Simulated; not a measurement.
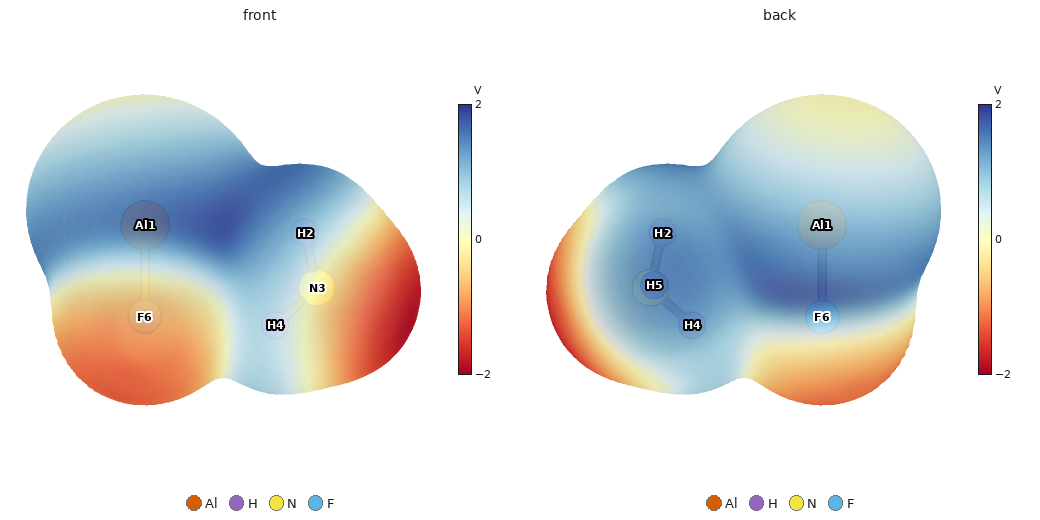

The picture shows: AlF···NH$_{3}$. The electrostatic potential painted on the density surface at 0.002 e/bohr³, seen from the front and from behind; the colour scale runs from red (negative) to blue (positive).

Not at a stationary point (largest force 0.8 eV/Å).

Method: RKS CAM-B3LYP/def2-SVP.

```xyz
6

Al   -0.8459    0.3525    0.3936
H     1.6983   -0.2046    1.3223
N     2.2462   -0.0441    0.4577
H     1.7616   -0.4965   -0.3156
H     2.2785    0.9580    0.2840
F    -0.3883   -0.5654   -0.9329
```

Q: Where is the surface potential most negative and most positive?

A: The most negative region (about −1.9 V) lies over N3, the most positive (about +1.8 V) over Al1. N3 is a likely acceptor of a hydrogen bond.

Cost: the CAM-B3LYP/def2-SVP relaxation behind this (6 atoms in its input) needed 40 s on one thread of Arm Neoverse V1, with a peak memory of 0.13 GiB. The host was shared, and the program was a development build.
